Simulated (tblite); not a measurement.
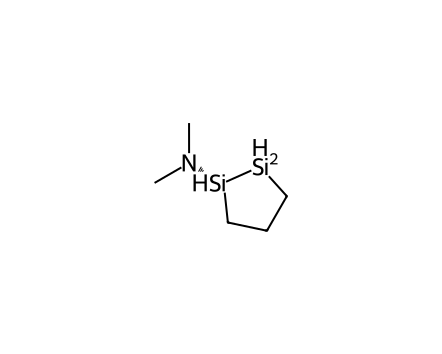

(Drawn from a calculation with tblite.)

A structural formula.

> Transcribe the drawing into SMILES.

CN(C)[Si@H]1CCC[SiH2]1

> What is the molecular formula?

C5H15NSi2.

> An optimisation with GFN2-xTB gave a structure of which point group?

C1.

Time and hardware: the GFN2-xTB harmonic vibrations run behind this (23 atoms in its input) needed 1.2 s (wall time) on one thread of Arm Neoverse V1, with a peak memory of 0.18 GiB. The host was shared with other jobs.
